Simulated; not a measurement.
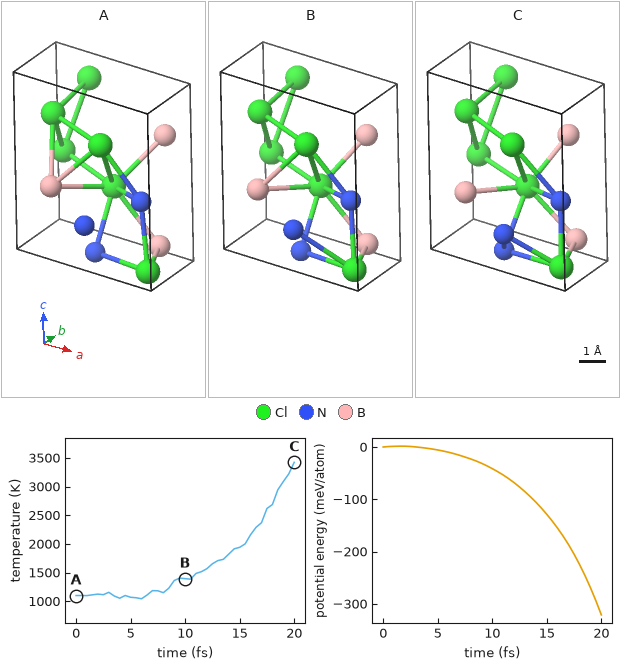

First-principles dynamics of an amorphous cell of composition BNCl2 (12 atoms in the cell), 20 fs long. Frames (A at 0 fs, B at 10 fs, C at 20 fs) and the history of the run. A ball-and-stick model of the simulation cell, seen slightly off an axis. Bonds to atoms that aren't drawn are left out.

Computed with DFT, PAW plane waves, PBE. Settings: plane-wave cutoff 420 eV; k-point mesh 3 × 3 × 2; Fermi-Dirac smearing 0.1 eV; Langevin thermostat (NVT); set temperature 1200 K; time step 0.5 fs.

Question: What happens in this trajectory?

Answer: Root-mean-square distances from the starting positions over the second half, with the common drift of all atoms taken out: B 0.30 Å, N 0.28 Å, Cl 0.11 Å. The run lasts only 20 fs, too short to tell vibration from diffusion. The mean temperature in the second half is 2139 K (standard deviation 618 K). That is above the set 1200 K, because the structure releases potential energy faster than the thermostat removes it. The potential energy still changes at the end, so equilibrium isn't shown. The potential energy in the second half lies on average 147 meV per atom below the first frame.

Limits of the set-up: the periodic images lie only 6.1 Å apart, so the values are limited by the cell's size.

The run took 110 s on 2 threads of AMD EPYC 7R13 Processor (Zen 3), with other jobs on the host, peak memory 0.64 GiB.
